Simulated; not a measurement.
# LuBi: how the settings move a single-point run

How sensitive is a single-point run of LuBi to its settings? A reference run comes first, then six runs with altered input. The cell is built on a prototype (NiAs type) and needn't be the phase found in nature.

Computed with an electronic-structure code (reference: DFT, PBE, plane waves, PAW, unless a step's input says otherwise).

3 further runs of the same task are left out: 1 for a known fault of the program, 2 that didn't finish.

**1. The system as given**

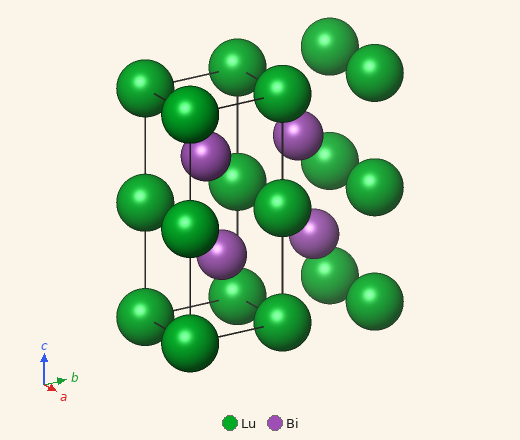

Start, viewed slightly off an axis; lutetium green, bismuth purple. 1×2×1 cells are drawn. Atoms on the faces are drawn again on the opposite ones.

As a file:

```xyz
4
Lattice="4.3901 0.0000 0.0000 -2.1951 3.8020 0.0000 0.0000 0.0000 7.3232" Properties=species:S:1:pos:R:3 pbc="T T T"
Lu    0.0000    0.0000    0.0000
Lu    0.0000    0.0000    3.6616
Bi    0.0000    2.5346    1.8308
Bi    2.1951    1.2673    5.4924
```

**2. Baseline**

input.yaml

```yaml
crystal:
  lattice:
    - [4.3901144802, 0.0, 0.0]
    - [-2.1950572401, 3.8019506654, 0.0]
    - [0.0, 0.0, 7.323156224]
  atoms:
    - { symbol: Lu, position: [0.0, 0.0, 0.0] }
    - { symbol: Lu, position: [0.0, 0.0, 0.5] }
    - { symbol: Bi, position: [0.3333333333, 0.6666666667, 0.25] }
    - { symbol: Bi, position: [0.6666666667, 0.3333333333, 0.75] }
kpoints:
  mp_grid: { grid: [6, 6, 2] }
hamiltonian:
  xc: pbe
scf:
  occupations: { method: fermi_dirac, width: 0.02 }
  n_extra_bands: 5
output:
  forces: true
  stress: true
  eigenvalues: true
```

Started as:

```
dft run input.yaml --threads 4 --pin off --max-ram 3686MiB --backend cpu --events-out ev --progress --plain --runs-dir out
```

The program printed (excerpt; [...] marks lines left out):

```text
Warning: RAYON_NUM_THREADS=4 ignored (pool sized by the plan → 4); use --threads N
scf.n_extra_bands = 5 over 40 filled bands (N_el = 80.0): the run solves 45 bands
[...]
Pseudopotentials: kind: paw
Pseudopotential: Lu, paw, valence charge 25, recommended cutoff 420 eV (normal), Lu.paw
Pseudopotential: Bi, paw, valence charge 15, recommended cutoff 420 eV (normal), Bi.paw
Functional definition: PBE
[...]
Crystal: 4 atoms, lattice volume = 122.231 Å³
Basis set: ecut = 420 eV, 2419 PW (Γ), exchange–correlation on 60×60×100 points (8 copies of the dense FFT grid, shifted against one another)
Bands: 45, of which v1, the nominal top of the filled ones, is band 40 counted from 1 (39 counted from 0)
Symmetry: 24 space group operations
Space group: P63/mmc (ITA 194), of the structure as read, at distance tolerance 5.0e-5 Å
k-points: 14 of 72
[...]
SCF iter   1: F=—  HF=-54260.742331 eV  |F-HF|=—  |Δ(HF+E_count)|=         —  Δρ=1.69e-3  dr2=3.09e-3  ethr=1.77e-3  ⟨swp⟩=7.1  Hψ=2704  notcnv=0
[...]
SCF iter   7: F=-54260.737884 eV  HF=-54260.737884 eV  |F-HF|=6.43e-9  |Δ(HF+E_count)|=   1.79e-8  Δρ=3.17e-6  dr2=9.00e-9  ethr=1.25e-10  ⟨swp⟩=11.1  Hψ=4065  notcnv=0
[...]
SCF converged after 7 iterations
Free energy (F): -54260.737884 eV
[...]
E sigma→0 (E₀):  -54260.735423 eV
Entropy (-TS):   -0.004921 eV (-1.230 meV/atom)
Fermi energy:    12.241889 eV
[...]
--- Forces (eV/Å), atoms counted from 1 ---
  atom   1  Lu     0.00000000     0.00000000     0.00000000
  atom   2  Lu     0.00000000     0.00000000     0.00000000
  atom   3  Bi     0.00000000    -0.00000000     0.00000000
  atom   4  Bi    -0.00000000     0.00000000     0.00000000
[...]
--- Stress (GPa, compression-positive) ---
        0.817185       0.000000      -0.000000
       -0.000000       0.817185      -0.000000
       -0.000000      -0.000000       0.936363
  P = ⅓ Tr σ = 0.8569 GPa (8.569 kbar)
--- Band table (eV; the first three rows and the last of 14) ---
[...]
```

Wall time 2.4 s (4 threads of an x86-64 CPU, shared host); peak memory 0.54 GiB.

**3. Changed: xc_grid 3**

Edit input.yaml of step 2 so:

```diff
@@ -21 +21,3 @@
   eigenvalues: true
+basis:
+  xc_grid: 3
```

Started as:

```
dft run input.yaml --threads 4 --pin off --max-ram 3686MiB --backend cpu --events-out ev --progress --plain --runs-dir out
```

The program printed (excerpt; [...] marks lines left out):

```text
Warning: RAYON_NUM_THREADS=4 ignored (pool sized by the plan → 4); use --threads N
scf.n_extra_bands = 5 over 40 filled bands (N_el = 80.0): the run solves 45 bands
[...]
[... 4 set-up lines as earlier in the session ...]
[...]
Crystal: 4 atoms, lattice volume = 122.231 Å³
Basis set: ecut = 420 eV, 2419 PW (Γ), exchange–correlation on 90×90×150 points (27 copies of the dense FFT grid, shifted against one another)
Bands: 45, of which v1, the nominal top of the filled ones, is band 40 counted from 1 (39 counted from 0)
[... 2 set-up lines as earlier in the session ...]
k-points: 14 of 72
[...]
SCF iter   1: F=—  HF=-54260.742346 eV  |F-HF|=—  |Δ(HF+E_count)|=         —  Δρ=1.69e-3  dr2=3.09e-3  ethr=1.77e-3  ⟨swp⟩=7.1  Hψ=2704  notcnv=0
[...]
SCF iter   7: F=-54260.737885 eV  HF=-54260.737885 eV  |F-HF|=6.56e-9  |Δ(HF+E_count)|=   1.46e-8  Δρ=3.12e-6  dr2=8.78e-9  ethr=1.25e-10  ⟨swp⟩=11.1  Hψ=4062  notcnv=0
[...]
SCF converged after 7 iterations
Free energy (F): -54260.737885 eV
[...]
E sigma→0 (E₀):  -54260.735424 eV
Entropy (-TS):   -0.004921 eV (-1.230 meV/atom)
Fermi energy:    12.241890 eV
[...]
--- Forces (eV/Å), atoms counted from 1 ---
  atom   1  Lu     0.00000000     0.00000000     0.00000000
  atom   2  Lu     0.00000000     0.00000000     0.00000000
  atom   3  Bi     0.00000000    -0.00000000     0.00000000
  atom   4  Bi    -0.00000000     0.00000000     0.00000000
[...]
--- Stress (GPa, compression-positive) ---
        0.817186       0.000000      -0.000000
       -0.000000       0.817186       0.000000
       -0.000000       0.000000       0.936365
  P = ⅓ Tr σ = 0.8569 GPa (8.569 kbar)
--- Band table (eV; the first three rows and the last of 14) ---
[...]
```

Run time: 2.4 s. Hardware: 4 threads of an x86-64 CPU, shared host; peak memory 0.57 GiB.

Changing the numerical grids leaves the energy as it was (0.0 meV/atom).

**4. Changing settings: occupations.width 0.05**

Edit input.yaml of step 2 so:

```diff
@@ -15,3 +15,3 @@
 scf:
-  occupations: { method: fermi_dirac, width: 0.02 }
+  occupations: { method: fermi_dirac, width: 0.05 }
   n_extra_bands: 5
```

Started as:

```
dft run input.yaml --threads 4 --pin off --max-ram 3686MiB --backend cpu --events-out ev --progress --plain --runs-dir out
```

The program printed (excerpt; [...] marks lines left out):

```text
Warning: RAYON_NUM_THREADS=4 ignored (pool sized by the plan → 4); use --threads N
scf.n_extra_bands = 5 over 40 filled bands (N_el = 80.0): the run solves 45 bands
[...]
[... 4 set-up lines as earlier in the session ...]
[...]
Crystal: 4 atoms, lattice volume = 122.231 Å³
Basis set: ecut = 420 eV, 2419 PW (Γ), exchange–correlation on 60×60×100 points (8 copies of the dense FFT grid, shifted against one another)
Bands: 45, of which v1, the nominal top of the filled ones, is band 40 counted from 1 (39 counted from 0)
[... 2 set-up lines as earlier in the session ...]
k-points: 14 of 72
[...]
SCF iter   1: F=—  HF=-54260.748965 eV  |F-HF|=—  |Δ(HF+E_count)|=         —  Δρ=1.69e-3  dr2=3.00e-3  ethr=1.77e-3  ⟨swp⟩=7.1  Hψ=2678  notcnv=0
[...]
SCF iter   7: F=-54260.745476 eV  HF=-54260.745476 eV  |F-HF|=1.19e-9  |Δ(HF+E_count)|=   2.05e-8  Δρ=1.75e-6  dr2=3.22e-9  ethr=1.25e-10  ⟨swp⟩=10.4  Hψ=4389  notcnv=0
[...]
SCF converged after 7 iterations
Free energy (F): -54260.745476 eV
[...]
E sigma→0 (E₀):  -54260.738811 eV
Entropy (-TS):   -0.013330 eV (-3.333 meV/atom)
Fermi energy:    12.237474 eV
[...]
--- Forces (eV/Å), atoms counted from 1 ---
  atom   1  Lu     0.00000000    -0.00000000     0.00000000
  atom   2  Lu     0.00000000     0.00000000     0.00000000
  atom   3  Bi     0.00000000     0.00000000     0.00000000
  atom   4  Bi    -0.00000000     0.00000000     0.00000000
[...]
--- Stress (GPa, compression-positive) ---
        0.815754      -0.000000      -0.000000
        0.000000       0.815754      -0.000000
       -0.000000      -0.000000       0.932830
  P = ⅓ Tr σ = 0.8548 GPa (8.548 kbar)
--- Band table (eV; the first three rows and the last of 14) ---
[...]
```

Run time: 2.1 s. Hardware: 4 threads of an x86-64 CPU, shared host; peak memory 0.53 GiB.

Changing the smearing moves the energy by -0.8 meV/atom (σ→0 values).

**5. Changed: mixing.ndim 30**

Edit input.yaml of step 2 so:

```diff
@@ -17,2 +17,4 @@
   n_extra_bands: 5
+  mixing: { ndim: 30 }
+  max_iter: 86
 output:
```

Started as:

```
dft run input.yaml --threads 4 --pin off --max-ram 3686MiB --backend cpu --events-out ev --progress --plain --runs-dir out
```

The program printed (excerpt; [...] marks lines left out):

```text
Warning: RAYON_NUM_THREADS=4 ignored (pool sized by the plan → 4); use --threads N
scf.n_extra_bands = 5 over 40 filled bands (N_el = 80.0): the run solves 45 bands
[...]
[... 4 set-up lines as earlier in the session ...]
[...]
Crystal: 4 atoms, lattice volume = 122.231 Å³
Basis set: ecut = 420 eV, 2419 PW (Γ), exchange–correlation on 60×60×100 points (8 copies of the dense FFT grid, shifted against one another)
Bands: 45, of which v1, the nominal top of the filled ones, is band 40 counted from 1 (39 counted from 0)
[... 2 set-up lines as earlier in the session ...]
k-points: 14 of 72
[...]
SCF iter   1: F=—  HF=-54260.742331 eV  |F-HF|=—  |Δ(HF+E_count)|=         —  Δρ=1.69e-3  dr2=3.09e-3  ethr=1.77e-3  ⟨swp⟩=7.1  Hψ=2704  notcnv=0
[...]
SCF iter   7: F=-54260.737884 eV  HF=-54260.737884 eV  |F-HF|=6.43e-9  |Δ(HF+E_count)|=   1.79e-8  Δρ=3.17e-6  dr2=9.00e-9  ethr=1.25e-10  ⟨swp⟩=11.1  Hψ=4065  notcnv=0
[...]
SCF converged after 7 iterations
Free energy (F): -54260.737884 eV
[...]
E sigma→0 (E₀):  -54260.735423 eV
Entropy (-TS):   -0.004921 eV (-1.230 meV/atom)
Fermi energy:    12.241889 eV
[...]
--- Forces (eV/Å), atoms counted from 1 ---
  atom   1  Lu     0.00000000     0.00000000     0.00000000
  atom   2  Lu     0.00000000     0.00000000     0.00000000
  atom   3  Bi     0.00000000    -0.00000000     0.00000000
  atom   4  Bi    -0.00000000     0.00000000     0.00000000
[...]
--- Stress (GPa, compression-positive) ---
        0.817185       0.000000      -0.000000
       -0.000000       0.817185      -0.000000
       -0.000000      -0.000000       0.936363
  P = ⅓ Tr σ = 0.8569 GPa (8.569 kbar)
--- Band table (eV; the first three rows and the last of 14) ---
[...]
```

Wall time 1.9 s (4 threads of an x86-64 CPU, shared host); peak memory 0.55 GiB.

Energy and cycle count are those of the reference, so the change (mixing) left the result and the number of cycles as they were.

**6. Variant: accuracy high**

Edit input.yaml of step 2 so:

```diff
@@ -21 +21,2 @@
   eigenvalues: true
+accuracy: high
```

Started as:

```
dft run input.yaml --threads 4 --pin off --max-ram 3686MiB --backend cpu --events-out ev --progress --plain --runs-dir out
```

The program printed (excerpt; [...] marks lines left out):

```text
Warning: RAYON_NUM_THREADS=4 ignored (pool sized by the plan → 4); use --threads N
scf.n_extra_bands = 5 over 40 filled bands (N_el = 80.0): the run solves 45 bands
[...]
[... 4 set-up lines as earlier in the session ...]
[...]
Crystal: 4 atoms, lattice volume = 122.231 Å³
Basis set: ecut = 420 eV, 2419 PW (Γ), exchange–correlation on 72×72×120 points (8 copies of the dense FFT grid, shifted against one another)
Bands: 45, of which v1, the nominal top of the filled ones, is band 40 counted from 1 (39 counted from 0)
[... 2 set-up lines as earlier in the session ...]
k-points: 14 of 72
[...]
SCF iter   1: F=—  HF=-54260.742347 eV  |F-HF|=—  |Δ(HF+E_count)|=         —  Δρ=1.69e-3  dr2=3.09e-3  ethr=1.77e-3  ⟨swp⟩=7.2  Hψ=2710  notcnv=0
[...]
SCF iter   9: F=-54260.737884 eV  HF=-54260.737884 eV  |F-HF|=7.28e-12  |Δ(HF+E_count)|=  2.69e-10  Δρ=2.06e-7  dr2=4.68e-11  ethr=1.00e-12  ⟨swp⟩=5.4  Hψ=4122  notcnv=0
[...]
SCF converged after 9 iterations
Free energy (F): -54260.737884 eV
[...]
E sigma→0 (E₀):  -54260.735423 eV
Entropy (-TS):   -0.004921 eV (-1.230 meV/atom)
Fermi energy:    12.241893 eV
[...]
--- Forces (eV/Å), atoms counted from 1 ---
  atom   1  Lu     0.00000000    -0.00000000    -0.00000000
  atom   2  Lu     0.00000000     0.00000000     0.00000000
  atom   3  Bi     0.00000000    -0.00000000     0.00000000
  atom   4  Bi    -0.00000000     0.00000000     0.00000000
[...]
--- Stress (GPa, compression-positive) ---
        0.817091       0.000000      -0.000000
        0.000000       0.817091       0.000000
       -0.000000       0.000000       0.936309
  P = ⅓ Tr σ = 0.8568 GPa (8.568 kbar)
--- Band table (eV; the first three rows and the last of 14) ---
[...]
```

Run time: 2.8 s. Hardware: 4 threads of an x86-64 CPU, shared host; peak memory 0.57 GiB.

The changed input (accuracy level) leaves the energy the same to the digits printed.

**7. Changed: occupations.method cold, occupations.width 0.001**

Edit input.yaml of step 2 so:

```diff
@@ -15,3 +15,3 @@
 scf:
-  occupations: { method: fermi_dirac, width: 0.02 }
+  occupations: { method: cold, width: 0.001 }
   n_extra_bands: 5
```

Started as:

```
dft run input.yaml --threads 4 --pin off --max-ram 3686MiB --backend cpu --events-out ev --progress --plain --runs-dir out
```

The program printed (excerpt; [...] marks lines left out):

```text
Warning: RAYON_NUM_THREADS=4 ignored (pool sized by the plan → 4); use --threads N
scf.n_extra_bands = 5 over 40 filled bands (N_el = 80.0): the run solves 45 bands
[...]
[... 4 set-up lines as earlier in the session ...]
[...]
Crystal: 4 atoms, lattice volume = 122.231 Å³
Basis set: ecut = 420 eV, 2419 PW (Γ), exchange–correlation on 60×60×100 points (8 copies of the dense FFT grid, shifted against one another)
Bands: 45, of which v1, the nominal top of the filled ones, is band 40 counted from 1 (39 counted from 0)
[... 2 set-up lines as earlier in the session ...]
k-points: 14 of 72
[...]
SCF converged after 12 iterations
Stability not checked: this state was not tested for a lower state beside it, because cold or Methfessel-Paxton smearing, or corrected tetrahedra, fill the levels in a way that the test cannot read (fill_not_monotonic; see scf.lower_state_search)
Free energy (F): -54260.733270 eV
[...]
E sigma→0 (E₀):  -54260.733255 eV
Entropy (-TS):   -0.000047 eV (-0.012 meV/atom)
Fermi energy:    12.246403 eV
[...]
--- Forces (eV/Å), atoms counted from 1 ---
  atom   1  Lu     0.00000000     0.00000000     0.00000000
  atom   2  Lu     0.00000000     0.00000000     0.00000000
  atom   3  Bi     0.00000000     0.00000000     0.00000000
  atom   4  Bi    -0.00000000    -0.00000000     0.00000000
[...]
--- Stress (GPa, compression-positive) ---
        0.881967       0.000000       0.000000
       -0.000000       0.881967       0.000000
        0.000000       0.000000       0.967183
  P = ⅓ Tr σ = 0.9104 GPa (9.104 kbar)
--- Band table (eV; the first three rows and the last of 14) ---
[...]
```

Wall time 2.8 s (4 threads of an x86-64 CPU, shared host); peak memory 0.54 GiB.

Changing the smearing moves the energy by +0.5 meV/atom (σ→0 values). Cost: 12 SCF cycles against 7.

**8. Changed: xc r2scan**

Edit input.yaml of step 2 so:

```diff
@@ -13,3 +13,3 @@
 hamiltonian:
-  xc: pbe
+  xc: r2scan
 scf:
```

Started as:

```
dft run input.yaml --threads 4 --pin off --max-ram 3686MiB --backend cpu --events-out ev --progress --plain --runs-dir out
```

The program printed (excerpt; [...] marks lines left out):

```text
Warning: RAYON_NUM_THREADS=4 ignored (pool sized by the plan → 4); use --threads N
scf.n_extra_bands = 5 over 40 filled bands (N_el = 80.0): the run solves 45 bands
[...]
[... 1 set-up line as earlier in the session ...]
Pseudopotential: Lu, paw, valence charge 25, recommended cutoff 500 eV (meta_gga), Lu.paw
Pseudopotential: Bi, paw, valence charge 15, recommended cutoff 500 eV (meta_gga), Bi.paw
Functional definition: r2SCAN
[...]
Crystal: 4 atoms, lattice volume = 122.231 Å³
Basis set: ecut = 500 eV, 3063 PW (Γ), exchange–correlation on 144×144×216 points (64 copies of the dense FFT grid, shifted against one another)
Bands: 45, of which v1, the nominal top of the filled ones, is band 40 counted from 1 (39 counted from 0)
[... 2 set-up lines as earlier in the session ...]
k-points: 14 of 72
[...]
SCF iter   1: F=—  HF=-54313.119688 eV  |F-HF|=—  |Δ(HF+E_count)|=         —  Δρ=6.69e-3  dr2=4.73e-2  dr2_τ=2.57e-2  ethr=1.77e-3  ⟨swp⟩=6.6  Hψ=2436  notcnv=0
[...]
SCF iter   8: F=-54313.115083 eV  HF=-54313.115083 eV  |F-HF|=9.34e-9  |Δ(HF+E_count)|=   4.12e-7  Δρ=3.76e-6  dr2=2.03e-8  dr2_τ=1.39e-9  ethr=1.25e-10  ⟨swp⟩=12.0  Hψ=3953  notcnv=0
[...]
SCF converged after 8 iterations
Free energy (F): -54313.115083 eV
[...]
E sigma→0 (E₀):  -54313.114929 eV
Entropy (-TS):   -0.000308 eV (-0.077 meV/atom)
Fermi energy:    12.242887 eV
[...]
--- Forces (eV/Å), atoms counted from 1 ---
  atom   1  Lu     0.00000000    -0.00000000     0.00000000
  atom   2  Lu     0.00000000     0.00000000     0.00000000
  atom   3  Bi     0.00000000    -0.00000000     0.00000000
  atom   4  Bi    -0.00000000     0.00000000     0.00000000
[...]
--- Stress (GPa, compression-positive) ---
       -0.052268       0.000000       0.000000
       -0.000000      -0.052268      -0.000000
        0.000000      -0.000000      -0.016626
  P = ⅓ Tr σ = -0.0404 GPa (-0.404 kbar)
--- Band table (eV; the first three rows and the last of 14) ---
[...]
```

Wall time 4.1 s (4 threads of an x86-64 CPU, shared host); peak memory 0.84 GiB.

Total energies don't compare across a change of functional; the pressure goes from 0.9 to 0.0 GPa. At this fixed cell a lower pressure means that this functional prefers a smaller volume than the reference. Cost: 8 SCF cycles against 7, 4.1 s against 2.4 s.

**9. All runs together**

| run | ending | energy change | pressure (GPa) | gap (eV) | force (eV/Å) | cycles | time |
| --- | --- | --- | --- | --- | --- | --- | --- |
| reference | converged | 0 | 0.9 | 0.00 | 0.00 | 7 | 2.4 s |
| 1: xc_grid 3 | converged | 0.0 meV/atom | 0.9 | 0.00 | 0.00 | 7 | 2.4 s |
| 2: occupations.width 0.05 | converged | -0.8 meV/atom (σ→0) | 0.9 | 0.00 | 0.00 | 7 | 2.1 s |
| 3: mixing.ndim 30 | converged | 0.0 meV/atom | 0.9 | 0.00 | 0.00 | 7 | 1.9 s |
| 4: accuracy high | converged | 0.0 meV/atom | 0.9 | 0.00 | 0.00 | 9 | 2.8 s |
| 5: occupations.method cold, occupations.width 0.001 | converged | +0.5 meV/atom (σ→0) | 0.9 | 0.00 | 0.00 | 12 | 2.8 s |
| 6: xc r2scan | converged | not comparable | 0.0 | 0.00 | 0.00 | 8 | 4.1 s |

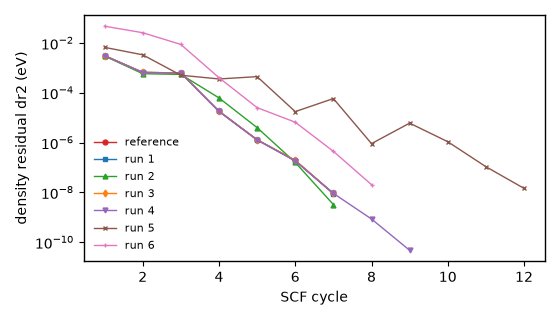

Residual by cycle in the longest SCF loop of each run; runs are numbered as in the table.

What this shows: The pressure spans 0.0 to 0.9 GPa over the reference and the converged variants. Of the variants the dearest is «xc r2scan» (4.1 s), the cheapest «mixing.ndim 30» (1.9 s), on a shared host.
